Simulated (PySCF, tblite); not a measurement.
# C4H4S: deprotonation, part 2 of 2

tblite 0.8.0 and PySCF 2.14.0. Atoms count from 0. Earlier steps stand in the parts before.

### Step 11. Single point (C₄H₃S−, [c-]1cccs1): wB97X-D3(BJ)/ma-def2-TZVP

Geometry: PBE0-D3(BJ)/ma-def2-SVP.

Job settings and geometry (Å):

```
{"job": {"kind": "sp", "xc": "wB97X", "basis": "ma-def2-TZVP", "d3": "d3bj", "grid": 2}, "charge": -1, "multiplicity": 1}
C      0.552503    -0.828925     0.089350
C     -0.837720    -0.473342     0.110009
C     -1.168089     0.867252    -0.090873
S      0.364364     1.661080    -0.309075
C      1.373290     0.251531    -0.133764
H      0.930668    -1.848338     0.234553
H     -1.611821    -1.235055     0.278643
H      2.463626     0.267696    -0.199374
```

Log:

```text
coarse grid: 7832 points
cycle   1  E = -552.4800851180  dE =  9.002e-01  |g| = 4.002e-01  |ddm| = 2.553e+00
cycle   2  E = -552.4991411662  dE = -1.906e-02  |g| = 3.995e-01  |ddm| = 5.260e+00
cycle   3  E = -552.5421651511  dE = -4.302e-02  |g| = 6.710e-02  |ddm| = 4.005e+00
cycle   4  E = -552.5435637467  dE = -1.399e-03  |g| = 3.191e-02  |ddm| = 3.519e-01
cycle   5  E = -552.5439035733  dE = -3.398e-04  |g| = 8.464e-03  |ddm| = 2.264e-01
cycle   6  E = -552.5439475563  dE = -4.398e-05  |g| = 3.133e-03  |ddm| = 1.168e-01
cycle   7  E = -552.5439542801  dE = -6.724e-06  |g| = 1.380e-03  |ddm| = 3.939e-02
final grid: 72696 points
cycle   8  E = -552.5359368032  dE = -2.955e-05  |g| = 2.224e-03  |ddm| = 5.318e-02
cycle   9  E = -552.5359377343  dE = -9.311e-07  |g| = 1.817e-03  |ddm| = 8.157e-03
cycle  10  E = -552.5359385452  dE = -8.109e-07  |g| = 3.094e-04  |ddm| = 2.629e-03
cycle  11  E = -552.5359386233  dE = -7.811e-08  |g| = 1.563e-04  |ddm| = 1.853e-03
cycle  12  E = -552.5359386358  dE = -1.248e-08  |g| = 6.489e-05  |ddm| = 5.747e-04
cycle  13  E = -552.5359386399  dE = -4.150e-09  |g| = 1.389e-05  |ddm| = 4.530e-04
converged SCF energy = -552.5359386399
```

Run time: 5.5 s. Hardware: 1 thread of AMD EPYC 9R14, shared host; peak memory 0.64 GiB.

### Step 12. Single point (C₄H₄S): wB97X-D3(BJ)/ma-def2-TZVP in tetrahydrofuran

Geometry: PBE0-D3(BJ)/ma-def2-SVP.

Job settings and geometry (Å):

```
{"job": {"kind": "sp", "xc": "wB97X", "basis": "ma-def2-TZVP", "d3": "d3bj", "grid": 2, "solvent": "tetrahydrofuran"}, "charge": 0, "multiplicity": 1}
C      0.532575    -0.842096     0.083613
C     -0.850871    -0.503141     0.119729
C     -1.066153     0.838345    -0.060944
S      0.409825     1.690480    -0.276239
C      1.333966     0.250382    -0.123368
H      0.919607    -1.854969     0.205631
H     -1.655477    -1.223979     0.273342
H     -2.016001     1.371752    -0.079091
H      2.420535     0.284709    -0.195770
```

Log:

```text
final grid: 78072 points
cycle   1  E = -553.1689369271  dE = -2.828e-04  |g| = 1.047e-02  |ddm| = 2.760e-01
cycle   2  E = -553.1689674059  dE = -3.048e-05  |g| = 7.108e-03  |ddm| = 6.682e-02
cycle   3  E = -553.1689800829  dE = -1.268e-05  |g| = 1.320e-03  |ddm| = 9.613e-03
cycle   4  E = -553.1689813037  dE = -1.221e-06  |g| = 7.239e-04  |ddm| = 9.751e-03
cycle   5  E = -553.1689814559  dE = -1.522e-07  |g| = 1.027e-04  |ddm| = 1.237e-03
cycle   6  E = -553.1689814670  dE = -1.110e-08  |g| = 5.766e-05  |ddm| = 8.192e-04
cycle   7  E = -553.1689814696  dE = -2.571e-09  |g| = 2.648e-05  |ddm| = 2.613e-04
converged SCF energy = -553.1689814696
```

Wall time 5.4 s (1 thread of AMD EPYC 9R14, shared host); peak memory 0.8 GiB.

### Step 13. Single point (C4H3S−, [c-]1cccs1): wB97X-D3(BJ)/ma-def2-TZVP in tetrahydrofuran

Geometry: PBE0-D3(BJ)/ma-def2-SVP.

Job settings and geometry (Å):

```
{"job": {"kind": "sp", "xc": "wB97X", "basis": "ma-def2-TZVP", "d3": "d3bj", "grid": 2, "solvent": "tetrahydrofuran"}, "charge": -1, "multiplicity": 1}
C      0.552503    -0.828925     0.089350
C     -0.837720    -0.473342     0.110009
C     -1.168089     0.867252    -0.090873
S      0.364364     1.661080    -0.309075
C      1.373290     0.251531    -0.133764
H      0.930668    -1.848338     0.234553
H     -1.611821    -1.235055     0.278643
H      2.463626     0.267696    -0.199374
```

Log:

```text
final grid: 72696 points
cycle   1  E = -552.6179543577  dE = -2.626e-03  |g| = 4.392e-02  |ddm| = 9.954e-01
cycle   2  E = -552.6181987876  dE = -2.444e-04  |g| = 4.124e-02  |ddm| = 2.881e-01
cycle   3  E = -552.6186650964  dE = -4.663e-04  |g| = 6.134e-03  |ddm| = 8.311e-02
cycle   4  E = -552.6186916636  dE = -2.657e-05  |g| = 2.952e-03  |ddm| = 1.010e-01
cycle   5  E = -552.6186971778  dE = -5.514e-06  |g| = 7.906e-04  |ddm| = 4.459e-02
cycle   6  E = -552.6186978051  dE = -6.273e-07  |g| = 3.557e-04  |ddm| = 1.141e-02
cycle   7  E = -552.6186979260  dE = -1.209e-07  |g| = 1.382e-04  |ddm| = 3.009e-03
cycle   8  E = -552.6186979462  dE = -2.016e-08  |g| = 3.504e-05  |ddm| = 8.874e-04
cycle   9  E = -552.6186979471  dE = -9.438e-10  |g| = 2.056e-05  |ddm| = 3.994e-04
converged SCF energy = -552.6186979471
```

Run time: 5.7 s. Hardware: 1 thread of AMD EPYC 9R14, shared host; peak memory 0.75 GiB.

### Step 14. Geometry optimisation with GFN2-xTB

This step treats C4H3S−, `[c-]1ccsc1`.

Job settings and geometry (Å):

```
{"job": {"kind": "relax", "xc": "GFN2-xTB", "basis": "xTB"}, "charge": -1, "multiplicity": 1}
C      0.548800    -0.848200     0.078300
C     -0.861600    -0.494500     0.096700
C     -1.048700     0.830700    -0.057800
S      0.407300     1.705100    -0.296800
C      1.330700     0.246500    -0.112000
H     -1.666500    -1.225700     0.264600
H     -2.015600     1.377600    -0.090100
H      2.432000     0.293700    -0.190700
```

Log:

```text
step      E/eV     max force
  0    -365.31003    2.255
  1    -365.46422    1.285
  2    -365.55037    0.544
  3    -365.57089    0.280
  4    -365.57475    0.182
  5    -365.57593    0.145
  6    -365.57684    0.101
  7    -365.57751    0.093
  8    -365.57819    0.087
  9    -365.57863    0.053
 10    -365.57881    0.037
 11    -365.57889    0.030
 12    -365.57895    0.020
 13    -365.57898    0.016
 14    -365.57899    0.007
```

Along the way:

```csv
step,energy from step 0 (eV),largest force (eV/Å)
0,0.0000,2.2548
1,-0.1542,1.2851
2,-0.2403,0.5438
3,-0.2609,0.2804
4,-0.2647,0.1820
5,-0.2659,0.1445
6,-0.2668,0.1005
7,-0.2675,0.0933
8,-0.2682,0.0873
9,-0.2686,0.0528
10,-0.2688,0.0367
11,-0.2689,0.0304
12,-0.2689,0.0195
13,-0.2690,0.0156
14,-0.2690,0.0071
```

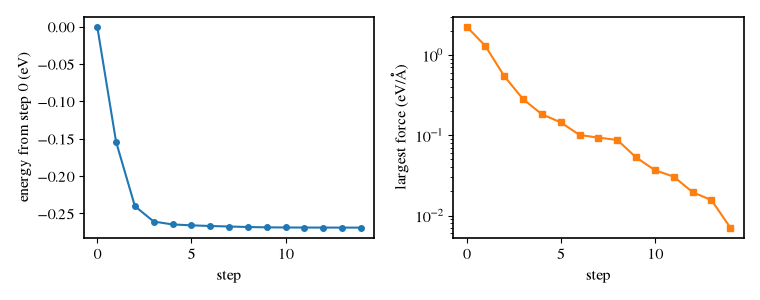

Energy and largest force along the relaxation.

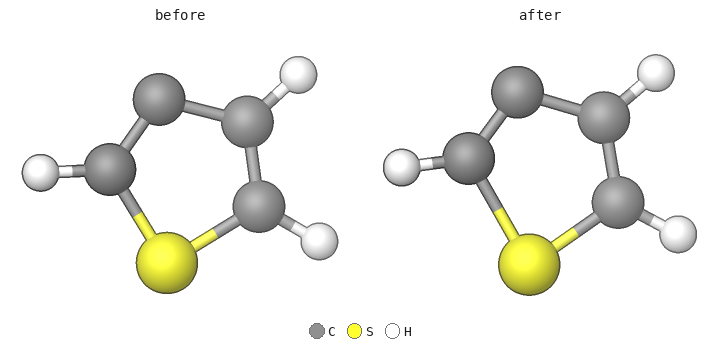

The geometry before (left) and after (right).

Close pairs (by a distance rule), those that changed most:

```csv
bond,before (Å),after (Å),change (Å)
S3–C4,1.736,1.934,+0.198
C0–C4,1.359,1.306,-0.053
C2–H6,1.111,1.083,-0.028
C4–H7,1.105,1.077,-0.028
C0–C1,1.454,1.435,-0.019
C1–H5,1.100,1.089,-0.011
C1–C2,1.347,1.357,+0.010
C2–S3,1.715,1.725,+0.010
```

The final coordinates are the input of the step that follows.

### Step 15. Vibrational analysis with GFN2-xTB

Job settings and geometry (Å):

```
{"job": {"kind": "ir", "xc": "GFN2-xTB", "basis": "xTB"}, "charge": -1, "multiplicity": 1}
C      0.560656    -0.884987     0.085705
C     -0.816628    -0.483084     0.106280
C     -1.052063     0.841441    -0.072677
S      0.358166     1.809370    -0.295634
C      1.333435     0.149140    -0.109295
H     -1.643351    -1.176491     0.255207
H     -2.012007     1.342250    -0.088391
H      2.398305     0.287637    -0.189054
```

Log:

```text
mode    cm-1     km/mol
  1     281.5    165.52
  2     385.5      1.28
  3     523.5      1.88
  4     586.0     15.83
  5     711.7      2.32
  6     726.0      0.02
  7     732.4     68.07
  8     826.6      0.06
  9     829.8      0.40
 10    1036.9      0.76
 11    1082.8     39.73
 12    1105.1     34.42
 13    1286.4     64.56
 14    1449.6     33.95
 15    1547.0    171.50
 16    2943.0    260.56
 17    3006.3    204.05
 18    3070.3    142.67
ZPE 132.369  H(298)-E 146.748  G(298)-E 59.988 kJ/mol  S 290.99 J/(mol K)
```

The strongest bands and the atoms that carry them (share of the mass-weighted mode):

```csv
cm⁻¹,km/mol,atoms
282,165.5,"C4 55 %, S3 38 %"
732,68.1,"C0 36 %, C1 33 %, C2 10 %"
1083,39.7,"H6 49 %, H7 31 %"
1286,64.6,"H5 30 %, C1 25 %, C2 17 %, H6 16 %"
1547,171.5,"C0 53 %, C4 39 %"
2943,260.6,H5 89 %
3006,204.1,H6 89 %
3070,142.7,H7 91 %
```

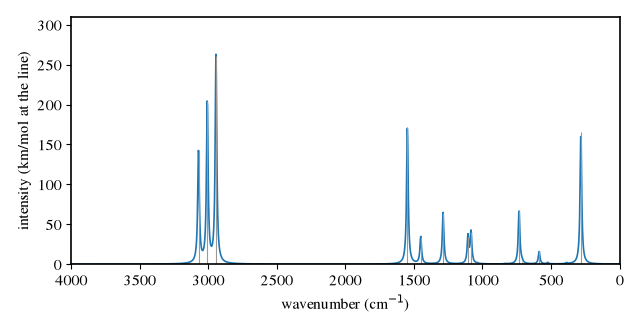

The infrared spectrum from these modes, unscaled. Lines are broadened to a width of 14 cm⁻¹ (Lorentzian).

### Step 16. Optimising the geometry at PBE0-D3(BJ)/ma-def2-SVP

This step treats C4H3S−, `[c-]1ccsc1`.

The job, as its differences from that of step 15:

```diff
@@ -1,2 +1,2 @@
-{"job": {"kind": "ir", "xc": "GFN2-xTB", "basis": "xTB"}, "charge": -1, "multiplicity": 1}
+{"job": {"xc": "PBE0", "basis": "ma-def2-SVP", "d3": "d3bj", "grid": 1, "kind": "geom"}, "charge": -1, "multiplicity": 1}
 C      0.560656    -0.884987     0.085705
```

Log:

```text
step   0  E = -551.81742637  max force = 0.040702
step   1  E = -551.80264132  max force = 0.108484
step   2  E = -551.82226030  max force = 0.010785
step   3  E = -551.82240832  max force = 0.011504
step   4  E = -551.82290018  max force = 0.001793
step   5  E = -551.82291223  max force = 0.000598
step   6  E = -551.82291468  max force = 0.000134
optimisation converged
```

Run time: 15 s. Hardware: 1 thread of AMD EPYC 9R14, shared host.

The steps of the relaxation: (the energy doesn't fall at every step)

```csv
step,energy from step 0 (eV),largest force component (eV/Å)
0,0.0000,2.0930
1,0.4023,5.5785
2,-0.1315,0.5546
3,-0.1356,0.5916
4,-0.1489,0.0922
5,-0.1493,0.0308
6,-0.1493,0.0069
```

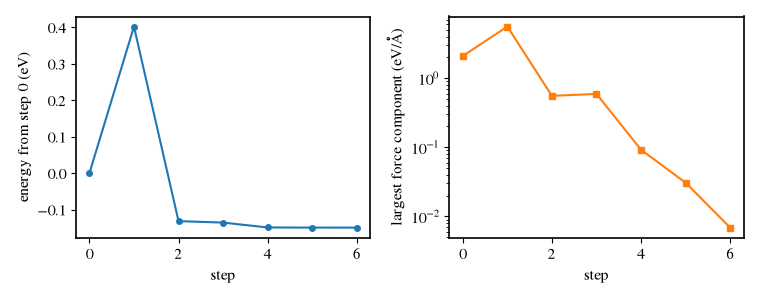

Energy and force, step by step.

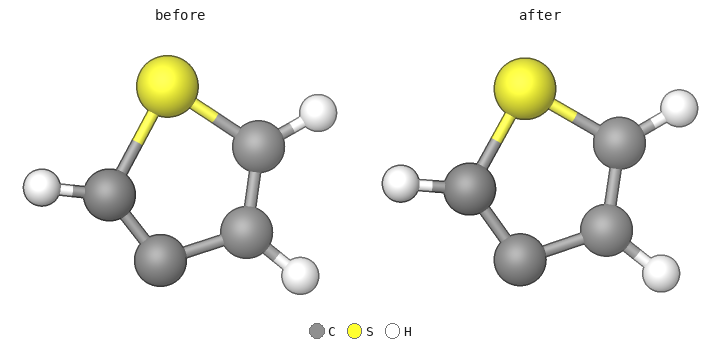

The geometry before (left) and after (right).

Close pairs (by a distance rule), those that changed most:

```csv
bond,before (Å),after (Å),change (Å)
S3–C4,1.934,1.799,-0.135
C0–C4,1.306,1.366,+0.060
C1–C2,1.357,1.379,+0.022
C4–H7,1.077,1.095,+0.018
C2–H6,1.083,1.093,+0.010
C1–H5,1.089,1.099,+0.010
C0–C1,1.435,1.445,+0.010
C2–S3,1.725,1.722,-0.002
```

The next job starts from the end point, and lists it.

```csv
at the end point,value
point group (found at 0.08 Å tolerance),Cs
"rotational constants (GHz, main isotopes)","8.199, 5.446, 3.273"
```

### Step 17. Harmonic vibrations (C₄H₃S−, [c-]1ccsc1): PBE0-D3(BJ)/ma-def2-SVP

Job settings and geometry (Å):

```
{"job": {"xc": "PBE0", "basis": "ma-def2-SVP", "d3": "d3bj", "grid": 2, "kind": "hessian"}, "charge": -1, "multiplicity": 1}
C      0.564155    -0.911519     0.111233
C     -0.817213    -0.488478     0.115267
C     -1.065777     0.852959    -0.087304
S      0.400026     1.731142    -0.304111
C      1.325329     0.201035    -0.106549
H     -1.659056    -1.178261     0.269512
H     -2.028818     1.369539    -0.120091
H      2.412244     0.311523    -0.181360
```

Log:

```text
coarse grid: 7832 points
cycle   1  E = -551.6597623740  dE =  7.261e-01  |g| = 5.416e-01  |ddm| = 6.396e+00
cycle   2  E = -551.0243406729  dE =  6.354e-01  |g| = 1.414e+00  |ddm| = 5.602e+01
cycle   3  E = -551.7538436127  dE = -7.295e-01  |g| = 1.607e-01  |ddm| = 5.630e+01
cycle   4  E = -551.7596845142  dE = -5.841e-03  |g| = 1.042e-01  |ddm| = 1.776e+00
cycle   5  E = -551.7625619291  dE = -2.877e-03  |g| = 2.300e-02  |ddm| = 8.044e-01
cycle   6  E = -551.7627000851  dE = -1.382e-04  |g| = 9.973e-03  |ddm| = 1.888e-01
cycle   7  E = -551.7627271625  dE = -2.708e-05  |g| = 3.245e-03  |ddm| = 9.928e-02
cycle   8  E = -551.7627299965  dE = -2.834e-06  |g| = 9.251e-04  |ddm| = 4.155e-02
final grid: 72696 points
cycle   9  E = -551.8228979879  dE = -6.314e-06  |g| = 7.671e-03  |ddm| = 1.280e-01
cycle  10  E = -551.8228544348  dE =  4.355e-05  |g| = 1.400e-02  |ddm| = 1.817e-01
cycle  11  E = -551.8229143167  dE = -5.988e-05  |g| = 1.920e-03  |ddm| = 1.293e-01
cycle  12  E = -551.8229153473  dE = -1.031e-06  |g| = 2.349e-04  |ddm| = 1.505e-02
cycle  13  E = -551.8229153631  dE = -1.578e-08  |g| = 4.641e-05  |ddm| = 1.476e-03
cycle  14  E = -551.8229153632  dE = -9.868e-11  |g| = 4.470e-05  |ddm| = 5.772e-04
cycle  15  E = -551.8229153638  dE = -5.916e-10  |g| = 4.856e-06  |ddm| = 1.424e-04
cycle  16  E = -551.8229153638  dE = -6.025e-12  |g| = 1.552e-06  |ddm| = 3.475e-05
converged SCF energy = -551.8229153638

mode    cm-1
  1     457.3
  2     536.0
  3     564.4
  4     663.7
  5     707.4
  6     719.4
  7     780.9
  8     862.2
  9     888.9
 10    1035.7
 11    1097.3
 12    1182.7
 13    1323.6
 14    1421.2
 15    1465.3
 16    3125.3
 17    3187.1
 18    3215.2
ZPE 138.967  H(298)-E 152.246  G(298)-E 67.462 kJ/mol  S 284.36 J/(mol K)
```

Run time: 62 s. Hardware: 1 thread of AMD EPYC 9R14, shared host; peak memory 1.6 GiB.

Zero-point energy 138.97 kJ/mol (xTB gave 132.37).

### Step 18. Single point (C4H3S−, [c-]1ccsc1): wB97X-D3(BJ)/ma-def2-TZVP

Geometry: PBE0-D3(BJ)/ma-def2-SVP.

The job, as its differences from that of step 17:

```diff
@@ -1,2 +1,2 @@
-{"job": {"xc": "PBE0", "basis": "ma-def2-SVP", "d3": "d3bj", "grid": 2, "kind": "hessian"}, "charge": -1, "multiplicity": 1}
+{"job": {"kind": "sp", "xc": "wB97X", "basis": "ma-def2-TZVP", "d3": "d3bj", "grid": 2}, "charge": -1, "multiplicity": 1}
 C      0.564155    -0.911519     0.111233
```

Log:

```text
coarse grid: 7832 points
cycle   1  E = -552.4511401688  dE =  9.018e-01  |g| = 4.639e-01  |ddm| = 2.572e+00
cycle   2  E = -552.4580887520  dE = -6.949e-03  |g| = 5.028e-01  |ddm| = 8.222e+00
cycle   3  E = -552.5265371323  dE = -6.845e-02  |g| = 6.618e-02  |ddm| = 6.449e+00
cycle   4  E = -552.5280305742  dE = -1.493e-03  |g| = 3.277e-02  |ddm| = 3.347e-01
cycle   5  E = -552.5284238780  dE = -3.933e-04  |g| = 8.139e-03  |ddm| = 1.924e-01
cycle   6  E = -552.5284851546  dE = -6.128e-05  |g| = 3.537e-03  |ddm| = 9.650e-02
cycle   7  E = -552.5284969485  dE = -1.179e-05  |g| = 1.599e-03  |ddm| = 3.481e-02
cycle   8  E = -552.5284999167  dE = -2.968e-06  |g| = 5.562e-04  |ddm| = 3.039e-02
final grid: 72696 points
cycle   9  E = -552.5203135025  dE = -2.789e-05  |g| = 2.819e-03  |ddm| = 5.107e-02
cycle  10  E = -552.5203140456  dE = -5.431e-07  |g| = 2.615e-03  |ddm| = 9.240e-03
cycle  11  E = -552.5203156699  dE = -1.624e-06  |g| = 3.047e-04  |ddm| = 8.133e-03
cycle  12  E = -552.5203157056  dE = -3.573e-08  |g| = 2.303e-04  |ddm| = 1.490e-03
cycle  13  E = -552.5203157230  dE = -1.741e-08  |g| = 4.849e-05  |ddm| = 1.374e-03
cycle  14  E = -552.5203157254  dE = -2.413e-09  |g| = 2.056e-05  |ddm| = 7.018e-04
converged SCF energy = -552.5203157254
```

Wall time 5.7 s (1 thread of AMD EPYC 9R14, shared host); peak memory 0.67 GiB.

### Step 19. Single point (C₄H₃S−, [c-]1ccsc1): wB97X-D3(BJ)/ma-def2-TZVP in tetrahydrofuran

Geometry: PBE0-D3(BJ)/ma-def2-SVP.

The job, as its differences from that of step 18:

```diff
@@ -1,2 +1,2 @@
-{"job": {"kind": "sp", "xc": "wB97X", "basis": "ma-def2-TZVP", "d3": "d3bj", "grid": 2}, "charge": -1, "multiplicity": 1}
+{"job": {"kind": "sp", "xc": "wB97X", "basis": "ma-def2-TZVP", "d3": "d3bj", "grid": 2, "solvent": "tetrahydrofuran"}, "charge": -1, "multiplicity": 1}
 C      0.564155    -0.911519     0.111233
```

Log:

```text
final grid: 72696 points
cycle   1  E = -552.6032169583  dE = -2.767e-03  |g| = 4.496e-02  |ddm| = 1.390e+00
cycle   2  E = -552.6035077365  dE = -2.908e-04  |g| = 4.183e-02  |ddm| = 3.496e-01
cycle   3  E = -552.6039867663  dE = -4.790e-04  |g| = 5.723e-03  |ddm| = 1.142e-01
cycle   4  E = -552.6040153286  dE = -2.856e-05  |g| = 2.834e-03  |ddm| = 1.401e-01
cycle   5  E = -552.6040198007  dE = -4.472e-06  |g| = 7.580e-04  |ddm| = 4.815e-02
cycle   6  E = -552.6040203179  dE = -5.171e-07  |g| = 3.109e-04  |ddm| = 1.509e-02
cycle   7  E = -552.6040204118  dE = -9.392e-08  |g| = 9.190e-05  |ddm| = 5.488e-03
cycle   8  E = -552.6040204229  dE = -1.111e-08  |g| = 2.326e-05  |ddm| = 1.685e-03
cycle   9  E = -552.6040204235  dE = -5.523e-10  |g| = 1.582e-05  |ddm| = 2.538e-04
converged SCF energy = -552.6040204235
```

It took 5.6 s on 1 thread of AMD EPYC 9R14, shared host; peak memory 0.77 GiB.

### Step 20. Deprotonation: wB97X-D3(BJ)/ma-def2-TZVP

This step combines the energies above: geometries from PBE0-D3(BJ)/ma-def2-SVP, zero-point and thermal terms from PBE0-D3(BJ)/ma-def2-SVP.

Job settings and geometry (Å):

```
{"job": {"kind": "ac", "geom": {"xc": "PBE0", "basis": "ma-def2-SVP", "d3": "d3bj", "grid": 1}, "hess": 1, "level": {"xc": "wB97X", "basis": "ma-def2-TZVP", "d3": "d3bj", "solvents": ["tetrahydrofuran"]}}, "charge": 0, "multiplicity": 1}
C      0.532575    -0.842096     0.083613
C     -0.850871    -0.503141     0.119729
C     -1.066153     0.838345    -0.060944
S      0.409825     1.690480    -0.276239
C      1.333966     0.250382    -0.123368
H      0.919607    -1.854969     0.205631
H     -1.655477    -1.223979     0.273342
H     -2.016001     1.371752    -0.079091
H      2.420535     0.284709    -0.195770
```

Output (the driver's rows laid out field by field):

```text
deprotonation site by site, wB97X-D3(BJ)/ma-def2-TZVP // PBE0-D3(BJ)/ma-def2-SVP

row 1
  formula                 C4H3S
  charge                  -1
  multiplicity            1
  smiles                  [c-]1cccs1
  kept                    yes
  pieces                  1
  point_group             Cs
  atom                    2
  element                 C
  electronic              1652.01
  enthalpy                1621.67
  free_energy             1587.59
  solution                tetrahydrofuran 1380.35
  share_gas               1.0
  share_solution          tetrahydrofuran 1.0

row 2
  formula                 C4H3S
  charge                  -1
  multiplicity            1
  smiles                  [c-]1ccsc1
  kept                    yes
  pieces                  1
  point_group             Cs
  atom                    0
  element                 C
  electronic              1693.03
  enthalpy                1662.22
  free_energy             1627.79
  solution                tetrahydrofuran 1418.06
  share_gas               9.063e-08
  share_solution          tetrahydrofuran 2.475e-07
```

It took 4.5 min on 1 thread of AMD EPYC 9R14, shared host; peak memory 0.77 GiB.

Energy needed to remove a proton (kJ/mol, gas phase, 298 K for the thermal columns):

```csv
site,product,electronic,enthalpy,free energy
C2,[c-]1cccs1,1652.0,1621.7,1587.6
C0,[c-]1ccsc1,1693.0,1662.2,1627.8
```

Free energies in a continuum (kJ/mol, same sign; the bare proton is left unsolvated, so these are no solution acidities or basicities): tetrahydrofuran: C2 1380.3, C0 1418.1.

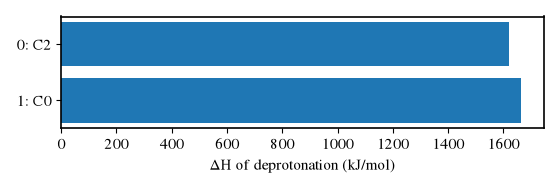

Energy needed to remove a proton, as enthalpies.

### Step 21. What came out

The summary covers parts 1 to 2.

```
                                           quantity                 value
          strongest single infrared mode (GFN2-xTB)  3135 cm⁻¹, 29 km/mol
                       zero-point energy (GFN2-xTB)         40.8 kcal/mol
                                        point group                   C2v
               rotational constants (main isotopes)  8.03, 5.41, 3.23 GHz
ΔH of deprotonation, C2 (wB97X-D3(BJ)/ma-def2-TZVP)         1621.7 kJ/mol
ΔH of deprotonation, C0 (wB97X-D3(BJ)/ma-def2-TZVP)         1662.2 kJ/mol
```

What this shows: No mode is imaginary among the 21: a minimum at this level. The strongest single mode, at 3135 cm⁻¹, moves mainly H5 and H6. Unscaled tight-binding wavenumbers are off by several per cent, some by more. Its intensities can rank the bands wrongly. Over 2 steps the energy fell by 0.039 eV; of the close pairs, C2–H7 changed most, 1.072 to 1.090 Å (PBE0/ma-def2-SVP). At wB97X-D3(BJ)/ma-def2-TZVP the ΔH of deprotonation runs from 1621.7 kJ/mol (C2) to 1662.2 kJ/mol (C0).
